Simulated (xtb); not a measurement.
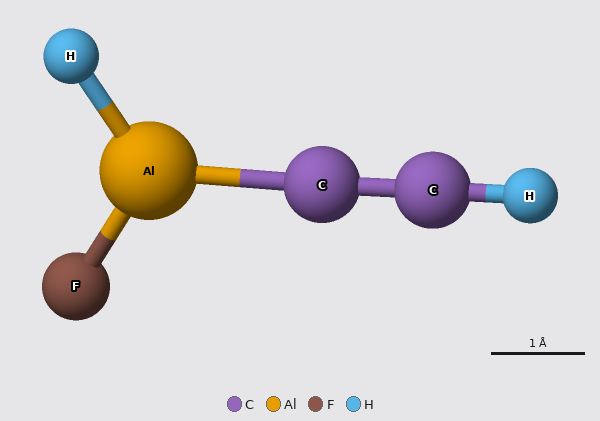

**Figure 1.** The structure as given in the input (ball-and-stick view, seen at an oblique angle). Sticks mark near contacts.

Energy and gradient calculation, with input and output: C2H2AlF (charge +1)

C2H2AlF, charge +1, multiplicity 2, computed with GFN1-xTB (xtb 6.7.1).

The geometry is that of the parent species in another charge or spin state. The geometry comes from this level: PBE0-D4/def2-TZVP.

## Input (mol.coord)
```
$coord
      3.140535846516     -0.538194000293     -1.487214460080  c
      1.090183001297     -0.210893435508     -0.530068177958  c
     -2.079076682313      0.396275568334      1.016861627661  al
     -4.360732005186     -1.646707344999      0.479801463042  f
      4.945413268146     -0.834692029247     -2.335701490037  h
     -2.656765958611      2.713079797125      2.769015690414  h
$end
```

## File .CHRG
```
1
```

## File .UHF
```
1
```

Hardware: 1 thread of Intel Xeon (Granite Rapids), 192 GiB of memory available, shared host.

Run as:
```bash
xtb mol.coord --json --gfn1 --grad | tee out.txt
```

## Log
```
* xtb version 6.7.1
   ID    Z sym.   atoms
    1    6 c      1, 2
    2   13 al     3
    3    9 f      4
    4    1 h      5, 6

           -------------------------------------------------
          |                Calculation Setup                |
           -------------------------------------------------

          program call               : xtb mol.coord --json --gfn1 --grad
          coordinate file            : mol.coord
          omp threads                :                     1

########################################################################
[WARNING] Please study the warnings concerning your input carefully
-1- prog_main_parseArguments: The use of '--gfn1' is discouraged, please use '--gfn 1' next time
########################################################################

           -------------------------------------------------
          |                 G F N 1 - x T B                 |
           -------------------------------------------------

      * Hamiltonian:
        H0-scaling (s, p, d)           1.850000    2.250000    2.000000
        zeta-weighting                 0.000000
      * Dispersion:
        s8                             2.400000
        a1                             0.630000
        a2                             5.000000
        s9                             0.000000
      * Repulsion:
        kExp                           1.500000
        rExp                           1.000000
      * Coulomb:
        alpha                          2.000000
        third order                    atomic
        anisotropic                    false
      * Halogen bond correction:
        rad-scale                      1.300000
        damping                        0.440000

          ...................................................
          :                      SETUP                      :
          :.................................................:
          :  # basis functions                  26          :
          :  # atomic orbitals                  25          :
          :  # shells                           13          :
          :  # electrons                        19          :
          :  # halogen bonds                     0          :
          :  max. iterations                   250          :
          :  Hamiltonian                  GFN1-xTB          :
          :  restarted?                      false          :
          :  GBSA solvation                  false          :
          :  PC potential                    false          :
          :  electronic temp.          300.0000000     K    :
          :  accuracy                    1.0000000          :
          :  -> integral cutoff          0.2500000E+02      :
          :  -> integral neglect         0.1000000E-07      :
          :  -> SCF convergence          0.1000000E-05 Eh   :
          :  -> wf. convergence          0.2000000E-04 e    :
          :  Broyden damping             0.4000000          :
          :  net charge                          1          :
          :  unpaired electrons                  1          :
          ...................................................

 iter      E             dE          RMSdq      gap      omega  full diag
   1    -11.2362441 -0.112362E+02  0.695E+00    6.04       0.0  T
   2    -11.2042595  0.319846E-01  0.539E+00    5.38       1.0  T
   3    -11.1655776  0.386819E-01  0.310E+00    5.26       1.0  T
   4    -11.2518975 -0.863199E-01  0.209E+00    5.93       1.0  T
   5    -11.2772434 -0.253459E-01  0.102E+00    5.99       1.0  T
   6    -11.2840476 -0.680419E-02  0.212E-01    5.97       1.0  T
   7    -11.2842151 -0.167464E-03  0.169E-01    5.97       1.0  T
   8    -11.2841610  0.540727E-04  0.195E-01    5.98       1.0  T
   9    -11.2844382 -0.277231E-03  0.232E-02    5.97       1.8  T
  10    -11.2844309  0.738171E-05  0.290E-02    5.98       1.4  T
  11    -11.2844422 -0.113087E-04  0.804E-03    5.97       5.1  T
  12    -11.2844426 -0.439344E-06  0.188E-03    5.97      21.7  T
  13    -11.2844426 -0.299415E-07  0.113E-03    5.97      36.2  T
  14    -11.2844426 -0.165333E-07  0.997E-05    5.97     409.5  T
  15    -11.2844426 -0.894040E-10  0.488E-05    5.97     836.1  T

   *** convergence criteria satisfied after 15 iterations ***

         #    Occupation            Energy/Eh            Energy/eV
      -------------------------------------------------------------
         1        2.0000           -1.0401087             -28.3028
       ...           ...                  ...                  ...
         4        2.0000           -0.7745670             -21.0770
         5        2.0000           -0.7464441             -20.3118
         6        2.0000           -0.7417492             -20.1840
         7        2.0000           -0.7318056             -19.9134
         8        1.9949           -0.7097300             -19.3127
         9        1.9515           -0.7075565             -19.2536
        10        1.0537           -0.7020030             -19.1025 (HOMO)
        11                         -0.4824405             -13.1279 (LUMO)
        12                         -0.4692341             -12.7685
        13                         -0.4570110             -12.4359
        14                         -0.3390550              -9.2262
        15                         -0.3072583              -8.3609
       ...                                ...                  ...
        25                          1.0331226              28.1127
      -------------------------------------------------------------
                  HL-Gap            0.2195625 Eh            5.9746 eV
             Fermi-level           -0.6484755 Eh          -17.6459 eV

 SCC (total)                   0 d,  0 h,  0 min,  0.004 sec
 SCC setup                      ...        0 min,  0.000 sec (  1.365%)
 Dispersion                     ...        0 min,  0.000 sec (  0.866%)
 classical contributions        ...        0 min,  0.000 sec (  0.332%)
 integral evaluation            ...        0 min,  0.001 sec ( 23.281%)
 iterations                     ...        0 min,  0.001 sec ( 37.368%)
 molecular gradient             ...        0 min,  0.001 sec ( 34.977%)
 printout                       ...        0 min,  0.000 sec (  1.649%)

         :::::::::::::::::::::::::::::::::::::::::::::::::::::
         ::                     SUMMARY                     ::
         :::::::::::::::::::::::::::::::::::::::::::::::::::::
         :: total energy             -11.138889289743 Eh    ::
         :: gradient norm              0.031158994469 Eh/a0 ::
         :: HOMO-LUMO gap              5.974599559781 eV    ::
         ::.................................................::
         :: SCC energy               -11.284442647835 Eh    ::
         :: -> electrostatic           0.134216805871 Eh    ::
         :: repulsion energy           0.146858470870 Eh    ::
         :: dispersion energy         -0.001305112777 Eh    ::
         :: halogen bond corr.         0.000000000000 Eh    ::
         :: add. restraining           0.000000000000 Eh    ::
         :: total charge               1.000000000002 e     ::
         :::::::::::::::::::::::::::::::::::::::::::::::::::::

           -------------------------------------------------
          |                Property Printout                |
           -------------------------------------------------

    * Orbital Energies and Occupations

         #    Occupation            Energy/Eh            Energy/eV
      -------------------------------------------------------------
         1        2.0000           -1.0401087             -28.3028
         2        2.0000           -0.8749680             -23.8091
         3        2.0000           -0.8042535             -21.8849
         4        2.0000           -0.7745670             -21.0770
         5        2.0000           -0.7464441             -20.3118
         6        2.0000           -0.7417492             -20.1840
         7        2.0000           -0.7318056             -19.9134
         8        1.9949           -0.7097300             -19.3127
         9        1.9515           -0.7075565             -19.2536
        10        1.0537           -0.7020030             -19.1025 (HOMO)
        11                         -0.4824405             -13.1279 (LUMO)
        12                         -0.4692341             -12.7685
        13                         -0.4570110             -12.4359
        14                         -0.3390550              -9.2262
        15                         -0.3072583              -8.3609
        16                         -0.3044124              -8.2835
        17                         -0.2669931              -7.2653
        18                         -0.2556720              -6.9572
        19                         -0.2417489              -6.5783
        20                         -0.1951325              -5.3098
        21                         -0.1649813              -4.4894
       ...                                ...                  ...
        25                          1.0331226              28.1127
      -------------------------------------------------------------
                  HL-Gap            0.2195625 Eh            5.9746 eV
             Fermi-level           -0.6484755 Eh          -17.6459 eV

  Mulliken/CM5 charges         n(s)   n(p)   n(d)
     1c     0.12791  0.07911   1.145  2.727  0.000
     2c     0.03408  0.06700   1.173  2.793  0.000
     3al    0.71700  0.58704   1.102  0.897  0.284
     4f    -0.21596 -0.20130   1.772  5.444  0.000
     5h     0.16780  0.22104   0.832  0.000  0.000
     6h     0.16918  0.24711   0.831  0.000  0.000

Wiberg/Mayer (AO) data.
largest (>0.10) Wiberg bond orders for each atom

 ---------------------------------------------------------------------------
     #   Z sym  total        # sym  WBO       # sym  WBO       # sym  WBO
 ---------------------------------------------------------------------------
     1   6 c    3.863 --     2 c    2.685     5 h    0.923     3 al   0.173
     2   6 c    3.771 --     1 c    2.685     3 al   0.895
     3  13 al   2.896 --     4 f    1.146     2 c    0.895     6 h    0.661
                             1 c    0.173
     4   9 f    1.332 --     3 al   1.146
     5   1 h    0.963 --     1 c    0.923
     6   1 h    0.863 --     3 al   0.661
 ---------------------------------------------------------------------------

Topologies differ in total number of bonds
Writing topology from bond orders to xtbtopo.mol

 dipole moment from electron density (au)
     X       Y       Z
   0.1168   1.1352   0.7168  total (Debye):    3.425

           -------------------------------------------------
          | TOTAL ENERGY              -11.138889289743 Eh   |
          | GRADIENT NORM               0.031158994469 Eh/α |
          | HOMO-LUMO GAP               5.974599559781 eV   |
           -------------------------------------------------

------------------------------------------------------------------------
------------------------------------------------------------------------
 total:
 *  cpu-time:     0 d,  0 h,  0 min,  0.008 sec
 * ratio c/w:     1.000 speedup
 SCF:
 *  cpu-time:     0 d,  0 h,  0 min,  0.004 sec
 * ratio c/w:     1.000 speedup
```

## Standard error
```
normal termination of xtb
```

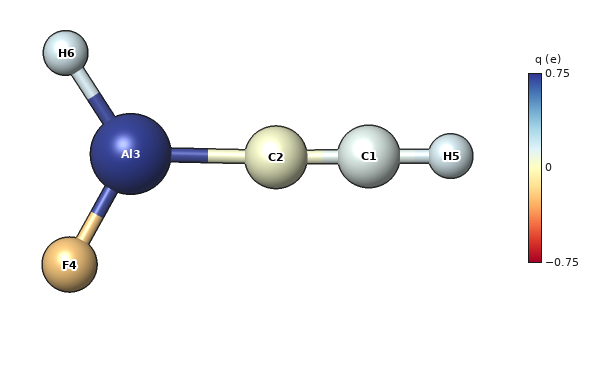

**Figure 2.** Mulliken charges, as the colour of each atom (ball-and-stick view, seen on its broad side; atoms are numbered from 1 in the order of the input). By element: C +0.03 to +0.13, Al +0.72, F −0.22 and H +0.17 e.

## Key numbers

- outcome: converged
- electrons treated: 19
- total energy: −11.138889 hartree
- dispersion energy: −0.001305 hartree
- basis functions: 26
- largest force: 0.925 eV/Å
- peak memory: 0.068 GiB
